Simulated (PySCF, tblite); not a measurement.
# NbOF4−: geometry, vibrations, single-point energies

What do calculations give for the geometry, vibrations, single-point energies of NbOF4− (`[O]=[Nb-]([F])([F])([F])[F]`)?

Programs: tblite 0.8.0 and PySCF 2.14.0, with routines of our own; each step states its level. All values are computed. Atoms count from 0.

4 further runs of the same task are left out: 4 for a known fault of the program.

## 1. The starting structure

6 atoms, charge -1, multiplicity 1; geometry from: start built from the parent or by distance geometry.

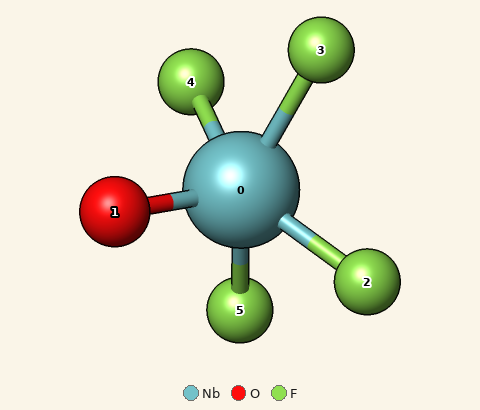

The starting geometry (niobium teal, oxygen red, fluorine green); sticks join atoms by distance alone.

## 2. Relaxing the molecule with GFN2-xTB

Job settings and geometry (Å):

```
{"job": {"kind": "relax", "xc": "GFN2-xTB", "basis": "xTB"}, "charge": -1, "multiplicity": 1}
Nb     0.015200    -0.006200     0.062900
O     -0.007800     0.002200     1.750500
F      1.827800     0.006600    -0.459900
F     -0.011500     1.828700    -0.474200
F     -1.817200    -0.015300    -0.446400
F     -0.000300    -1.812000    -0.476100
```

Started as:

```
$ OMP_NUM_THREADS=1 python redox_run.py task.json out
```

This one command runs all jobs of the session in turn.

Standard output:

```text
step      E/eV     max force
  0    -690.28469    0.628
  1    -690.29127    0.204
  2    -690.29250    0.137
  3    -690.29345    0.102
  4    -690.29381    0.082
  5    -690.29417    0.069
  6    -690.29444    0.065
  7    -690.29461    0.046
  8    -690.29466    0.018
  9    -690.29469    0.018
 10    -690.29471    0.021
 11    -690.29472    0.012
 12    -690.29473    0.006
```

Step by step:

| step | energy from step 0 (eV) | largest force (eV/Å) |
| --- | --- | --- |
| 0 | 0.0000 | 0.6277 |
| 1 | -0.0066 | 0.2038 |
| 2 | -0.0078 | 0.1369 |
| 3 | -0.0088 | 0.1025 |
| 4 | -0.0091 | 0.0816 |
| 5 | -0.0095 | 0.0694 |
| 6 | -0.0098 | 0.0648 |
| 7 | -0.0099 | 0.0464 |
| 8 | -0.0100 | 0.0185 |
| 9 | -0.0100 | 0.0177 |
| 10 | -0.0100 | 0.0206 |
| 11 | -0.0100 | 0.0124 |
| 12 | -0.0100 | 0.0061 |

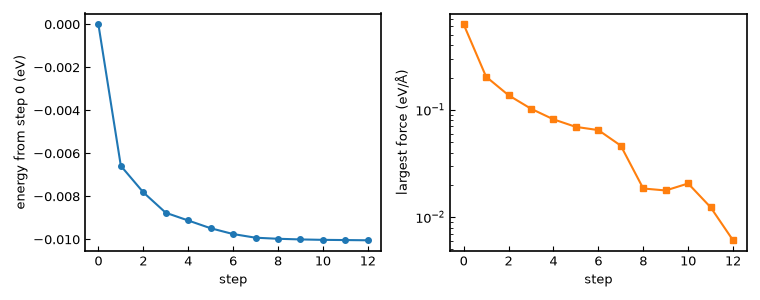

Energy and largest force along the relaxation.

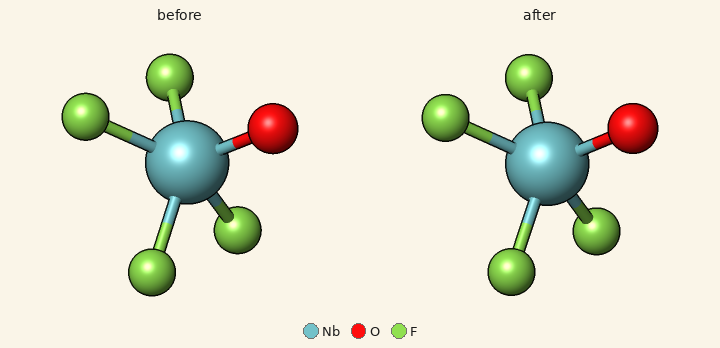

The geometry before (left) and after (right).

Close pairs (by a distance rule), those that changed most:

| bond | before (Å) | after (Å) | change (Å) |
| --- | --- | --- | --- |
| Nb0–F3 | 1.912 | 1.889 | -0.023 |
| Nb0–O1 | 1.688 | 1.705 | +0.018 |
| Nb0–F4 | 1.902 | 1.888 | -0.014 |
| Nb0–F5 | 1.885 | 1.889 | +0.004 |
| Nb0–F2 | 1.887 | 1.888 | +0.001 |

The end geometry stands in the next job.

## 3. Harmonic vibrations with GFN2-xTB

Job settings and geometry (Å):

```
{"job": {"kind": "ir", "xc": "GFN2-xTB", "basis": "xTB"}, "charge": -1, "multiplicity": 1}
Nb     0.000948     0.000626     0.061887
O      0.003107     0.000761     1.767378
F      1.814534     0.008512    -0.461783
F     -0.007581     1.811248    -0.475468
F     -1.813844    -0.007795    -0.457596
F      0.009061    -1.809362    -0.477567
```

Standard output:

```text
mode    cm-1     km/mol
  1      80.2      0.00
  2     197.9     35.96
  3     202.5     24.74
  4     204.5     27.44
  5     226.9     60.16
  6     228.2     57.62
  7     265.3      0.00
  8     295.2      0.00
  9     382.0     12.91
 10     403.7    157.17
 11     405.2    159.43
 12     772.5     39.75
ZPE 21.916  H(298)-E 46.012  G(298)-E -61.355 kJ/mol  S 360.11 J/(mol K)
```

The strongest bands and the atoms that carry them (share of the mass-weighted mode):

| cm⁻¹ | km/mol | atoms |
| --- | --- | --- |
| 198 | 36.0 | Nb0 34 %, F4 16 %, F2 15 %, F3 15 % |
| 202 | 24.7 | F4 34 %, F2 33 % |
| 204 | 27.4 | F3 34 %, F5 34 % |
| 227 | 60.2 | O1 56 %, Nb0 18 % |
| 228 | 57.6 | O1 58 %, Nb0 17 % |
| 404 | 157.2 | F5 38 %, F3 37 %, Nb0 25 % |
| 405 | 159.4 | F2 38 %, F4 37 %, Nb0 25 % |
| 772 | 39.8 | O1 86 %, Nb0 14 % |

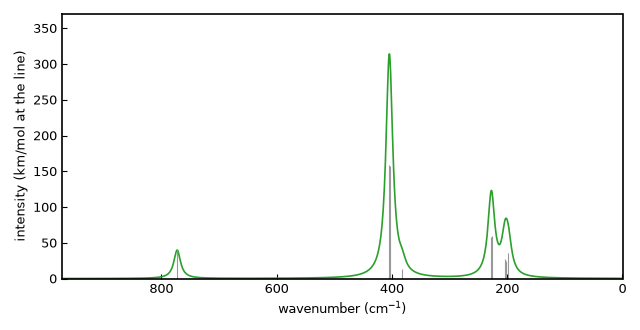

The infrared spectrum from these modes, unscaled. Lines are broadened to a width of 14 cm⁻¹ (Lorentzian).

## 4. Geometry optimisation at BP86-D3(BJ)/ma-def2-SVP

Settings changed since step 3:

```diff
@@ -1,2 +1,2 @@
-{"job": {"kind": "ir", "xc": "GFN2-xTB", "basis": "xTB"}, "charge": -1, "multiplicity": 1}
+{"job": {"xc": "BP86", "basis": "ma-def2-SVP", "d3": "d3bj", "grid": 1, "kind": "geom"}, "charge": -1, "multiplicity": 1}
 Nb     0.000948     0.000626     0.061887
```

Standard output:

```text
step   0  E = -531.75340708  max force = 0.037071
step   1  E = -531.75499445  max force = 0.025807
step   2  E = -531.76192257  max force = 0.005629
step   3  E = -531.76208257  max force = 0.001653
step   4  E = -531.76208790  max force = 0.000994
step   5  E = -531.76209566  max force = 0.000642
step   6  E = -531.76209532  max force = 0.000286
optimisation converged
```

Wall time 56 s (1 thread of Intel Xeon Platinum 8375C at 2.90GHz, shared host); peak memory 0.41 GiB.

Along the way:

| step | energy from step 0 (eV) | largest force component (eV/Å) |
| --- | --- | --- |
| 0 | 0.0000 | 1.9063 |
| 1 | -0.0432 | 1.3270 |
| 2 | -0.2317 | 0.2895 |
| 3 | -0.2361 | 0.0850 |
| 4 | -0.2362 | 0.0511 |
| 5 | -0.2364 | 0.0330 |
| 6 | -0.2364 | 0.0147 |

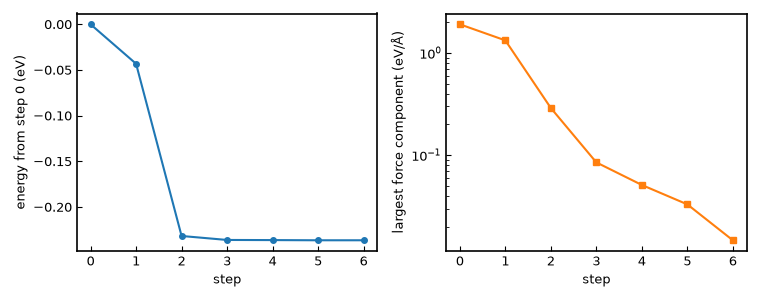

Energy and force, step by step.

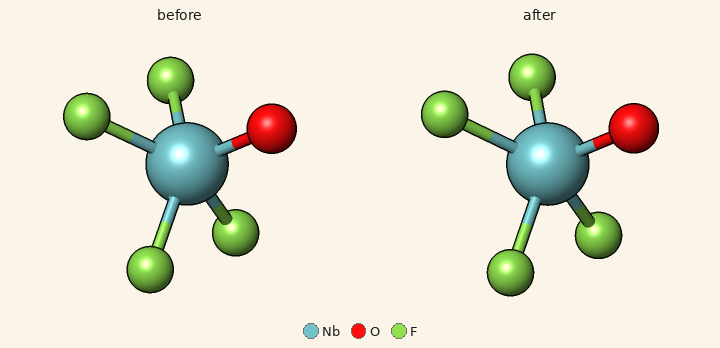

The geometry before (left) and after (right).

Close pairs (by a distance rule), those that changed most:

| bond | before (Å) | after (Å) | change (Å) |
| --- | --- | --- | --- |
| Nb0–F4 | 1.888 | 1.950 | +0.062 |
| Nb0–F2 | 1.888 | 1.950 | +0.062 |
| Nb0–F5 | 1.889 | 1.950 | +0.061 |
| Nb0–F3 | 1.889 | 1.950 | +0.061 |
| Nb0–O1 | 1.705 | 1.733 | +0.028 |

The next job starts from the end point, and lists it.

| at the end point | value |
| --- | --- |
| point group (found at 0.08 Å tolerance) | C4v |
| rotational constants (GHz, main isotopes) | 2.498, 2.495, 1.889 |

## 5. Single point (NbOF4−): BP86-D3(BJ)/ma-def2-SVP

Geometry: BP86-D3(BJ)/ma-def2-SVP.

Job settings and geometry (Å):

```
{"job": {"kind": "sp", "xc": "BP86", "basis": "ma-def2-SVP", "d3": "d3bj", "grid": 2}, "charge": -1, "multiplicity": 1}
Nb     0.000932     0.000757     0.057875
O      0.003182     0.000076     1.791062
F      1.877144     0.002556    -0.473744
F     -0.001394     1.876346    -0.475828
F     -1.876944    -0.000697    -0.468176
F      0.001842    -1.874475    -0.477426
```

Standard output:

```text
coarse grid: 34552 points
cycle   1  E = -530.5744154878  dE = -6.130e+00  |g| = 2.271e+00  |ddm| = 5.590e+00
cycle   2  E = -529.8308320028  dE =  7.436e-01  |g| = 2.701e+00  |ddm| = 7.727e+00
cycle   3  E = -531.3519406204  dE = -1.521e+00  |g| = 1.455e+00  |ddm| = 5.796e+00
cycle   4  E = -531.6141122032  dE = -2.622e-01  |g| = 8.443e-01  |ddm| = 1.445e+00
cycle   5  E = -531.7050728367  dE = -9.096e-02  |g| = 5.631e-01  |ddm| = 8.989e-01
cycle   6  E = -531.7616120672  dE = -5.654e-02  |g| = 5.095e-02  |ddm| = 3.374e-01
cycle   7  E = -531.7620417802  dE = -4.297e-04  |g| = 1.588e-02  |ddm| = 4.573e-02
cycle   8  E = -531.7620916078  dE = -4.983e-05  |g| = 4.177e-03  |ddm| = 1.284e-02
cycle   9  E = -531.7620951102  dE = -3.502e-06  |g| = 1.062e-03  |ddm| = 3.034e-03
final grid: 72032 points
cycle  10  E = -531.7619435238  dE =  2.413e-06  |g| = 3.942e-03  |ddm| = 4.534e-03
cycle  11  E = -531.7618907469  dE =  5.278e-05  |g| = 1.671e-02  |ddm| = 1.396e-02
cycle  12  E = -531.7619458779  dE = -5.513e-05  |g| = 1.915e-03  |ddm| = 1.176e-02
cycle  13  E = -531.7619465552  dE = -6.773e-07  |g| = 7.156e-05  |ddm| = 1.223e-03
cycle  14  E = -531.7619465561  dE = -8.383e-10  |g| = 2.059e-05  |ddm| = 9.481e-05
converged SCF energy = -531.7619465561
```

Run time: 8.4 s. Hardware: 1 thread of Intel Xeon Platinum 8375C at 2.90GHz, shared host; peak memory 0.45 GiB.

## 6. Single point (NbOF₄ (-2) (doublet)): BP86-D3(BJ)/ma-def2-SVP

Geometry: BP86-D3(BJ)/ma-def2-SVP, that of another charge or spin state.

Job settings and geometry (Å):

```
{"job": {"kind": "sp", "xc": "BP86", "basis": "ma-def2-SVP", "d3": "d3bj", "grid": 2}, "charge": -2, "multiplicity": 2}
Nb     0.000932     0.000757     0.057875
O      0.003182     0.000076     1.791062
F      1.877144     0.002556    -0.473744
F     -0.001394     1.876346    -0.475828
F     -1.876944    -0.000697    -0.468176
F      0.001842    -1.874475    -0.477426
```

Standard output:

```text
final grid: 72032 points
cycle   1  E = -531.1889345661  dE =  3.138e-01  |g| = 8.768e-01  |ddm| = 6.682e+00
cycle   2  E = -521.2152799870  dE =  9.974e+00  |g| = 3.906e+00  |ddm| = 7.938e+00
cycle   3  E = -531.2300139212  dE = -1.001e+01  |g| = 8.430e-01  |ddm| = 3.728e+00
cycle   4  E = -531.6127034049  dE = -3.827e-01  |g| = 3.458e-01  |ddm| = 5.344e+00
cycle   5  E = -531.6503425065  dE = -3.764e-02  |g| = 1.955e-01  |ddm| = 7.222e-01
cycle   6  E = -531.6623308156  dE = -1.199e-02  |g| = 5.141e-02  |ddm| = 3.878e-01
cycle   7  E = -531.6635714934  dE = -1.241e-03  |g| = 2.264e-02  |ddm| = 1.108e-01
cycle   8  E = -531.6637580468  dE = -1.866e-04  |g| = 1.217e-02  |ddm| = 1.194e-01
cycle   9  E = -531.6638172451  dE = -5.920e-05  |g| = 8.035e-04  |ddm| = 3.467e-02
cycle  10  E = -531.6638174684  dE = -2.233e-07  |g| = 4.451e-04  |ddm| = 2.060e-03
cycle  11  E = -531.6638175194  dE = -5.100e-08  |g| = 3.295e-04  |ddm| = 5.071e-03
cycle  12  E = -531.6638175626  dE = -4.322e-08  |g| = 3.406e-05  |ddm| = 3.475e-03
cycle  13  E = -531.6638175652  dE = -2.606e-09  |g| = 1.567e-05  |ddm| = 2.715e-03
converged SCF energy = -531.6638175652
```

Wall time 2.2 min (1 thread of Intel Xeon Platinum 8375C at 2.90GHz, shared host); peak memory 0.48 GiB.

(Continued in part 2 of 2.)
